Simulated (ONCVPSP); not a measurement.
# Cf: pseudopotential generation

- system: californium (Cf, Z = 98), core [Xe] 4f14 5d10, reference valence 5f10 6s2 6p6 7s2, valence charge 20.
- method: ONCV potential, PBE, scalar-relativistic, made with ONCVPSP 4.0.1

Results in brief:

- outcome: generated, with a ghost state
- cutoffs needed: 56 Ha and 62 Ha (the cutoffs at which the residual kinetic energy of the hardest occupied pseudo-wave falls to 1 and 0.1 mHa per electron)
- ghost test: GHOST(-) flagged for s at -496.8 eV, p at -155.8 eV, f at -222.8 eV; GHOST(+) flagged for d at 38.9 eV
- largest excitation error: +63 meV (all-electron minus pseudo) for 5f9 6s2 6p6 7s0, out of 4 test configurations
- rms error of d²Exc/dni dnj: 4.08 mHa without and 1.49 mHa with the model core
- clearest signs, in the scattering phases, of states that the all-electron atom lacks: d near 1.4 Ha
- range over which the phases arctan(r R′/R) at the test radius agree within 0.05 rad (a looser test near the poles than one of phase shifts): s: over the whole range computed; p: up to about 4.0 Ha; d: up to about 1.4 Ha; f: up to about 4.8 Ha
- hardware: 1 CPU thread, shared host
- wall time: 5.2 s

Notes:

The potential has a bound ghost state, so it can't be used as it stands. Warnings of the program, in the generation or the tests: wellstate: moderately localized bound state found for n= 6 l= 2.

The input:
```
# ATOM AND REFERENCE CONFIGURATION
# atsym  z   nc   nv     iexc    psfile
  Cf 98.00   13    4        4      upf
#
#   n    l    f
    1    0    2.00
    2    0    2.00
    2    1    6.00
    3    0    2.00
    3    1    6.00
    3    2   10.00
    4    0    2.00
    4    1    6.00
    4    2   10.00
    4    3   14.00
    5    0    2.00
    5    1    6.00
    5    2   10.00
    5    3   10.00
    6    0    2.00
    6    1    6.00
    7    0    2.00
#
# PSEUDOPOTENTIAL AND OPTIMIZATION
# lmax
    3
#
#   l,   rc,      ep,       ncon, nbas, qcut
    0    1.95    0.00    4    8    6.70
    1    2.55    0.00    4    9    4.50
    2    2.30    0.02    5    8    3.50
    3    1.40    0.00    4    9   11.70
#
# LOCAL POTENTIAL
# lloc, lpopt,  rc(5),   dvloc0
    4    5    0.95    0.00
#
# VANDERBILT-KLEINMAN-BYLANDER PROJECTORs
# l, nproj, debl
    0    2    1.30
    1    2    1.00
    2    2    2.80
    3    2    3.30
#
# MODEL CORE CHARGE
# icmod, fcfact, rcfact
    3    3.00    1.45
#
# LOG DERIVATIVE ANALYSIS
# epsh1, epsh2, depsh
   -4.00    5.00    0.02
#
# OUTPUT GRID
# rlmax, drl
    6.00    0.01
#
# TEST CONFIGURATIONS
# ncnf
    4
# nvcnf
#   n    l    f
    4
    5    3   10.00
    6    0    2.00
    6    1    6.00
    7    0    1.00
#
    4
    5    3   10.00
    6    0    2.00
    6    1    6.00
    7    0    0.00
#
    4
    5    3    9.00
    6    0    2.00
    6    1    6.00
    7    0    0.00
#
    5
    5    3   10.00
    6    0    2.00
    6    1    6.00
    7    0    0.00
    7    1    1.00
#
```

Command:
```bash
oncvpsp.x < Cf.dat > Cf.out
```

Log (extracts):
```
ONCVPSP  (Optimized Norm-Conservinng Vanderbilt PSeudopotential)
scalar-relativistic version 4.0.1

#   n    l    f        energy (Ha)
    1    0    2.00    -4.9918900E+03
    2    0    2.00    -9.5662518E+02
    2    1    6.00    -7.7415953E+02
    3    0    2.00    -2.4630428E+02
    3    1    6.00    -1.9645630E+02
    3    2   10.00    -1.5772721E+02
    4    0    2.00    -6.4996597E+01
    4    1    6.00    -4.8778521E+01
    4    2   10.00    -3.4032295E+01
    4    3   14.00    -1.8929902E+01
    5    0    2.00    -1.4790919E+01
    5    1    6.00    -9.6355445E+00
    5    2   10.00    -4.6465089E+00
    5    3   10.00    -1.4938133E-01
    6    0    2.00    -2.0688575E+00
    6    1    6.00    -8.8714023E-01
    7    0    2.00    -1.4597635E-01

Reference configufation results
  iterations    33
  all-electron total energy (Ha)   -3.29457445D+04

Begin loop to  construct optimized pseudo wave functions
and semi-local pseudopoentials for all angular momenta

Calculating optimized projector #   1

 for l=   0

    Fraction of norm inside rc  0.928043
    Optimizing pswf for qcut=   6.69 a_B^-1,  ecut=  22.38 Ha
    Residual kinetic energy error=  1.21D-06 Ha

    Energy error per electron        Cutoff
         Ha          eV             Ha
         0.01000     0.27211       12.43
         0.00100     0.02721       15.80
         0.00010     0.00272       18.35
         0.00001     0.00027       20.38

Calculating optimized projector #   2

 for l=   0

    Fraction of norm inside rc  0.044707
    Optimizing pswf for qcut=   6.69 a_B^-1,  ecut=  22.38 Ha
    Residual kinetic energy error=  7.77D-07 Ha

    Energy error per electron        Cutoff
         Ha          eV             Ha
         0.01000     0.27211        9.42
         0.00100     0.02721       13.92
         0.00010     0.00272       17.31
         0.00001     0.00027       19.78

   Wellstate for l =  1  n =  7
     eigenvalue =   0.1129
     asymptotic potential =   0.6129
     half-point radius =  5.7840

Calculating optimized projector #   1

 for l=   1

    Fraction of norm inside rc  0.926829
    Optimizing pswf for qcut=   4.51 a_B^-1,  ecut=  10.15 Ha
    Residual kinetic energy error=  1.24D-06 Ha

    Energy error per electron        Cutoff
         Ha          eV             Ha
         0.01000     0.27211        4.76
         0.00100     0.02721        6.21
         0.00010     0.00272        7.36
         0.00001     0.00027        8.74

Calculating optimized projector #   2

 for l=   1

    Fraction of norm inside rc  0.090512
    Optimizing pswf for qcut=   4.51 a_B^-1,  ecut=  10.15 Ha
    Residual kinetic energy error=  9.03D-06 Ha

    Energy error per electron        Cutoff
         Ha          eV             Ha
         0.01000     0.27211        3.79
         0.00100     0.02721        5.25
         0.00010     0.00272        6.61
         0.00001     0.00027        9.73

WARNING wellstate: moderately localized bound state found for n= 6 l=  2
WARNING scattering state with energy  0.05000000
WARNING will be used for the first projector

   Wellstate for l =  2  n =  6
     eigenvalue =   0.0500
     asymptotic potential =   0.5500
     half-point radius =  4.1711

   Wellstate for l =  2  n =  8
     eigenvalue =   2.8500
     asymptotic potential =   3.3500
     half-point radius =  3.7735

Calculating optimized projector #   1

 for l=   2

    Fraction of norm inside rc  0.442041
    Optimizing pswf for qcut=   3.50 a_B^-1,  ecut=   6.13 Ha
    Residual kinetic energy error=  8.81D-04 Ha

    Energy error per electron        Cutoff
         Ha          eV             Ha
         0.01000     0.27211        4.42
         0.00100     0.02721        6.03
         0.00010     0.00272       12.84
         0.00001     0.00027       37.36

Calculating optimized projector #   2

 for l=   2

    Fraction of norm inside rc  0.167141
    Optimizing pswf for qcut=   3.50 a_B^-1,  ecut=   6.13 Ha
    Residual kinetic energy error=  2.36D-02 Ha

    Energy error per electron        Cutoff
         Ha          eV             Ha
         0.01000     0.27211        6.76
         0.00100     0.02721       10.32
         0.00010     0.00272       25.70
         0.00001     0.00027       41.95

   Wellstate for l =  3  n =  7
     eigenvalue =   3.1506
     asymptotic potential =   3.6506
     half-point radius =  3.1336

Calculating optimized projector #   1

 for l=   3

    Fraction of norm inside rc  0.724522
    Optimizing pswf for qcut=  11.71 a_B^-1,  ecut=  68.56 Ha
    Residual kinetic energy error=  8.40D-06 Ha

    Energy error per electron        Cutoff
         Ha          eV             Ha
         0.01000     0.27211       47.82
         0.00100     0.02721       56.00
         0.00010     0.00272       62.17
         0.00001     0.00027       69.55

Calculating optimized projector #   2

 for l=   3

    Fraction of norm inside rc  0.076845
    Optimizing pswf for qcut=  11.71 a_B^-1,  ecut=  68.56 Ha
    Residual kinetic energy error=  1.80D-05 Ha

    Energy error per electron        Cutoff
         Ha          eV             Ha
         0.01000     0.27211       46.70
         0.00100     0.02721       56.37
         0.00010     0.00272       63.58
         0.00001     0.00027       75.58

Construct Vanderbilt / Kleinmman-Bylander projectors

B matrix Hermiticity error, ll=   0
   1   2    2.0954E-04

  Orthonormal projector coefficients  1.7995E+01  1.8147E+00

B matrix Hermiticity error, ll=   1
   1   2    9.1943E-05

  Orthonormal projector coefficients  1.3150E+01  6.5332E-01

B matrix Hermiticity error, ll=   2
   1   2   -2.3051E-04

  Orthonormal projector coefficients  9.5301E+00  7.4869E-01

B matrix Hermiticity error, ll=   3
   1   2   -6.7107E-04

  Orthonormal projector coefficients -3.5901E+01 -2.6636E+00

Model core correction analysis
  based on d2Exc/dn_idn_j

d2excae - all-electron derivatives

   -1.499334D-02   -1.458679D-02   -1.085738D-02   -1.961260D-03
   -1.458665D-02   -2.161085D-02   -1.684287D-02   -1.176111D-03
   -1.085721D-02   -1.684281D-02   -1.942530D-02   -3.244063D-03
   -1.960834D-03   -1.175855D-03   -3.242983D-03   -2.561055D-02

d2excps - pseudofunction derivatives with no core correction

   -2.596266D-02   -2.155742D-02   -1.524925D-02   -2.468017D-03
   -2.155739D-02   -2.391330D-02   -1.832088D-02   -1.317912D-03
   -1.524922D-02   -1.832093D-02   -1.878627D-02   -3.425987D-03
   -2.467610D-03   -1.317659D-03   -3.424903D-03   -2.564873D-02

rms 2nd derivative error    4.083395E-03

rmatch, rhocmatch    0.9529   16.4869

Teter function model core charge with specified parameters

d2excps - pseudofunction derivatives with core correction

   -1.835943D-02   -1.658386D-02   -1.257116D-02   -2.120144D-03
   -1.658378D-02   -1.961995D-02   -1.588805D-02   -1.083154D-03
   -1.257104D-02   -1.588802D-02   -1.734211D-02   -3.305133D-03
   -2.119718D-03   -1.082891D-03   -3.304048D-03   -2.562456D-02

rms 2nd derivative error    1.487107E-03

Pseudoatom total energy -127.600318

Diagnostic tests using Vanderbilt-Kleinman-Bylander pseudopotentials
  1 or more projectors used as specified by nproj input data

   l    rcore       rmatch      e in        delta e   norm test  slope test

   0   1.9534599   2.0127712  -2.0688575   0.0000014   1.0001853   1.0001813
   0   1.9534599   2.0127712  -0.1459764   0.0000025   1.0000390   1.0000323

   1   2.5568993   2.6345323  -0.8871402   0.0000002   1.0001165   1.0001171
   1   2.5568993   2.6345323   0.1128598   0.0000041   1.0001799   1.0001799

   2   2.3096595   2.3797857   0.0500000   0.0000010   1.0000340   1.0000340
   2   2.3096595   2.3797857   2.8500000   0.0000536   1.0001407   1.0001407

   3   1.4057742   1.4484565  -0.1493813  -0.0000029   1.0002274   1.0002065
   3   1.4057742   1.4484565   3.1506187   0.0001738   0.9996502   0.9996502

 Testing for bound ghosts
   n   l    E NL Schr. Eq   E Basis Diag.   E Cutoff

       0                      -18.257916     69.26  WARNING - GHOST(-)
   1   0       -2.068856       -2.068853     69.26
   2   0       -0.145974       -0.095072     69.26

       1                       -5.723920     60.71  WARNING - GHOST(-)
   2   1       -0.887140       -0.887136     60.71

   3   2       -0.027934       -0.009128     64.39

       3                       -8.186466    249.82  WARNING - GHOST(-)
   4   3       -0.149384       -0.145919    249.82

 Testing for highly-localized positive-energy ghosts
       l    <radius>/rc     E Basis Diag.   E Cutoff

       2        0.252839        1.431331     64.39  WARNING - GHOST(+)

Test configuration 0

   n   l     f        eae           eps        diff
   1   0  2.0000-4991.89003440
   2   0  2.0000 -956.62518049
   2   1  6.0000 -774.15952533
   3   0  2.0000 -246.30427936
   3   1  6.0000 -196.45629640
   3   2 10.0000 -157.72720708
   4   0  2.0000  -64.99659712
   4   1  6.0000  -48.77852062
   4   2 10.0000  -34.03229498
   4   3 14.0000  -18.92990216
   5   0  2.0000  -14.79091877
   5   1  6.0000   -9.63554450
   5   2 10.0000   -4.64650888
   5   3 10.0000   -0.14938133   -0.14938419   -2.86D-06
   6   0  2.0000   -2.06885748   -2.06885612    1.36D-06
   6   1  6.0000   -0.88714023   -0.88713999    2.43D-07
   7   0  2.0000   -0.14597635   -0.14597389    2.46D-06

    Total energies and differences
      AE_ref= -3.29457445D+04  AE_tst= -3.29457445D+04  dif=  0.00D+00
      PS_ref= -1.27600318D+02  PS_tst= -1.27600318D+02  dif= -2.27D-13
      PSP excitation error=  2.27D-13

Test configuration 1

   n   l     f        eae           eps        diff
   1   0  2.0000-4992.13373404
   2   0  2.0000 -956.86794043
   2   1  6.0000 -774.40230181
   3   0  2.0000 -246.54621775
   3   1  6.0000 -196.69822999
   3   2 10.0000 -157.96916272
   4   0  2.0000  -65.23866065
   4   1  6.0000  -49.02060317
   4   2 10.0000  -34.27436874
   4   3 14.0000  -19.17188926
   5   0  2.0000  -15.03309071
   5   1  6.0000   -9.87792572
   5   2 10.0000   -4.88927303
   5   3 10.0000   -0.39276637   -0.39280683   -4.05D-05
   6   0  2.0000   -2.31404783   -2.31398560    6.22D-05
   6   1  6.0000   -1.13187323   -1.13165463    2.19D-04
   7   0  1.0000   -0.34368911   -0.34367869    1.04D-05

    Total energies and differences
      AE_ref= -3.29457445D+04  AE_tst= -3.29455022D+04  dif=  2.42D-01
      PS_ref= -1.27600318D+02  PS_tst= -1.27357822D+02  dif=  2.42D-01
      PSP excitation error= -1.82D-04

Test configuration 2

   n   l     f        eae           eps        diff
   1   0  2.0000-4992.41630385
   2   0  2.0000 -957.14902089
   2   1  6.0000 -774.68340102
   3   0  2.0000 -246.82603906
   3   1  6.0000 -196.97804197
   3   2 10.0000 -158.24900860
   4   0  2.0000  -65.51865058
   4   1  6.0000  -49.30061492
   4   2 10.0000  -34.55436328
   4   3 14.0000  -19.45175399
   5   0  2.0000  -15.31316433
   5   1  6.0000  -10.15827247
   5   2 10.0000   -5.17010442
   5   3 10.0000   -0.67372570   -0.67375756   -3.19D-05
   6   0  2.0000   -2.59753450   -2.59734132    1.93D-04
   6   1  6.0000   -1.41302966   -1.41246651    5.63D-04

    Total energies and differences
      AE_ref= -3.29457445D+04  AE_tst= -3.29450491D+04  dif=  6.95D-01
      PS_ref= -1.27600318D+02  PS_tst= -1.26904449D+02  dif=  6.96D-01
      PSP excitation error= -4.81D-04

Test configuration 3

   n   l     f        eae           eps        diff
   1   0  2.0000-4992.98736148
   2   0  2.0000 -957.72891283
   2   1  6.0000 -775.26288163
   3   0  2.0000 -247.41505366
   3   1  6.0000 -197.56706122
   3   2 10.0000 -158.83777540
   4   0  2.0000  -66.10605142
   4   1  6.0000  -49.88763392
   4   2 10.0000  -35.14138045
   4   3 14.0000  -20.03977500
   5   0  2.0000  -15.89749894
   5   1  6.0000  -10.73893089
   5   2 10.0000   -5.74329304
   5   3  9.0000   -1.20741585   -1.20492490    2.49D-03
   6   0  2.0000   -3.11614717   -3.11583906    3.08D-04
   6   1  6.0000   -1.88961404   -1.89199999   -2.39D-03

    Total energies and differences
      AE_ref= -3.29457445D+04  AE_tst= -3.29441122D+04  dif=  1.63D+00
      PS_ref= -1.27600318D+02  PS_tst= -1.25970376D+02  dif=  1.63D+00
      PSP excitation error=  2.32D-03

Test configuration 4

   n   l     f        eae           eps        diff
   1   0  2.0000-4992.19565149
   2   0  2.0000 -956.92921986
   2   1  6.0000 -774.46356046
   3   0  2.0000 -246.60701401
   3   1  6.0000 -196.75902021
   3   2 10.0000 -158.02996937
   4   0  2.0000  -65.29962369
   4   1  6.0000  -49.08157982
   4   2 10.0000  -34.33533966
   4   3 14.0000  -19.23279938
   5   0  2.0000  -15.09420087
   5   1  6.0000   -9.93917236
   5   2 10.0000   -4.95076853
   5   3 10.0000   -0.45450868   -0.45440018    1.08D-04
   6   0  2.0000   -2.37742773   -2.37719923    2.29D-04
   6   1  6.0000   -1.19395916   -1.19344504    5.14D-04
   7   1  1.0000   -0.22075740   -0.22073395    2.35D-05

    Total energies and differences
      AE_ref= -3.29457445D+04  AE_tst= -3.29453441D+04  dif=  4.00D-01
      PS_ref= -1.27600318D+02  PS_tst= -1.27199601D+02  dif=  4.01D-01
      PSP excitation error= -3.08D-04
```

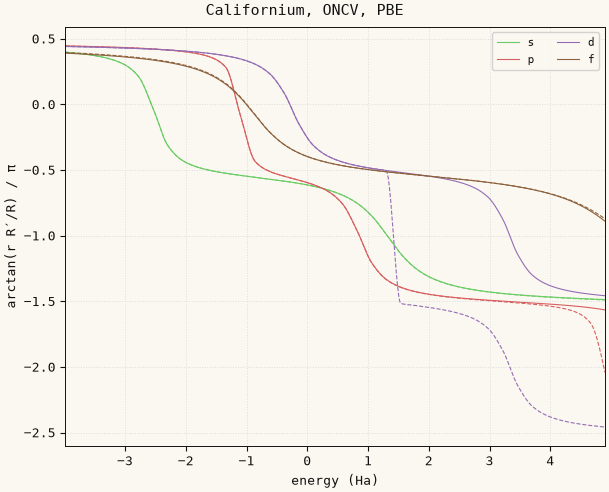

Unwrapped phase arctan(r R′/R) in units of π against energy, all-electron (solid) and pseudo (dashed); the pseudo phase is matched to the all-electron one at the reference energy. Here R(r) is the radial function. A near-vertical step is a level narrower than the spacing of the points behind the curves.

- Range over which the phases agree within 0.05 rad: s: over the whole range drawn; p: up to about 4.0 Ha; d: up to about 1.4 Ha; f: up to about 4.8 Ha.
- First channel to depart above its reference energy: the d channel: its phase error passes 0.05 rad 1.3 Ha above its reference energy, against 4.9 Ha for p.
- Ghost states: Going away from the reference energies, the phases part by more than π/2 in: d at about 1.4 Ha (above its reference energy, pseudo phase lower, at the flagged ghost). Such a step is either a state that only one of the two atoms has or an ordinary level shifted in energy. The separate test gives: GHOST(-) flagged for s at -496.8 eV, p at -155.8 eV, f at -222.8 eV; GHOST(+) flagged for d at 38.9 eV. The bound ghosts lie below the range of the plot.

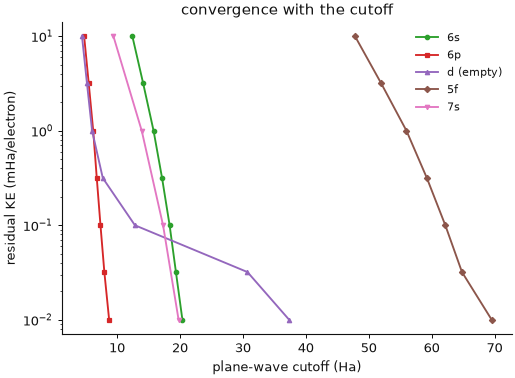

Residual kinetic energy of the pseudo-waves (the first of each channel, and further valence shells) beyond the plane-wave cutoff, as the generator prints it.

- Hardest wave at 1 mHa per electron: 5f, with rc = 1.40 bohr and qcut = 11.7 1/bohr. The optimisation minimises, but can't always remove, the kinetic energy above qcut²/2 = 68.4 Ha, and a larger rc would as a rule soften the wave at some cost in transferability.
- Cutoffs for 1 mHa per electron: 5f: 56 Ha; 6s: 16 Ha; 7s: 14 Ha; 6p: 6.2 Ha; d (empty): 6.0 Ha.
- Cutoffs for the occupied states: 56 Ha for 1 mHa and 62 Ha for 0.1 mHa per electron. The first is set by 5f. The potential isn't sound: its ghost test gives GHOST(-) flagged for s at -496.8 eV, p at -155.8 eV, f at -222.8 eV; GHOST(+) flagged for d at 38.9 eV.

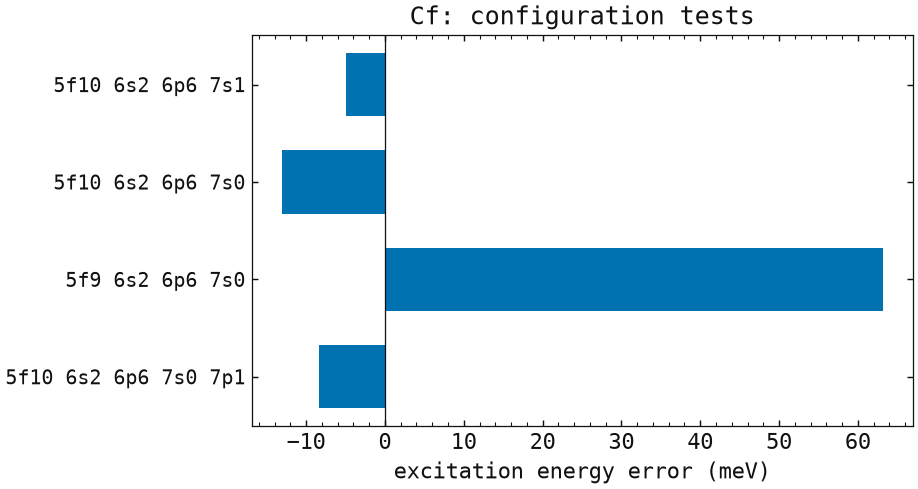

Errors, all-electron minus pseudo, of the energies of valence configurations relative to the unpolarised reference 5f10 6s2 6p6 7s2.

- Worst configuration: 5f9 6s2 6p6 7s0 (charge +3): the error is +63 meV on an all-electron energy of +44.42 eV relative to the reference, or 0.14 %.
- Errors in meV: 5f10 6s2 6p6 7s1: -5.0; 5f10 6s2 6p6 7s0: -13; 5f9 6s2 6p6 7s0: +63; 5f10 6s2 6p6 7s0 7p1: -8.4.
- Configurations within 10 meV and within 50 meV: 2 and 3 of 4.

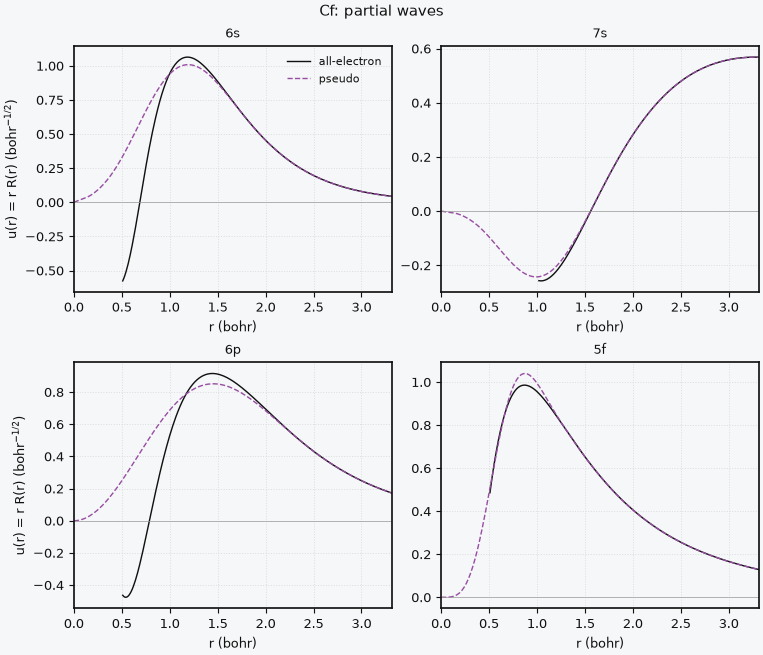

Pseudo-waves (dashed) against the all-electron radial functions (solid). The innermost oscillations of some all-electron curves aren't drawn. Reference configuration 5f10 6s2 6p6 7s2.

- Matching radii: 6s at 1.95 bohr; 7s at 1.95 bohr; 6p at 2.55 bohr; 5f at 1.40 bohr. The curves merge smoothly, so the plot gives these only roughly.
- Nodes of the pseudo-waves: 6s has no node; 7s has a node at about 1.6 bohr; 6p has no node; 5f has no node. A node in 7s is expected, since a lower shell of the same l is also in the valence and the two must stay orthogonal.
- Cutoffs needed: 56 Ha (loose) and 62 Ha (tight), as the cutoffs at which the residual kinetic energy of the hardest occupied pseudo-wave falls to 1 and 0.1 mHa per electron.
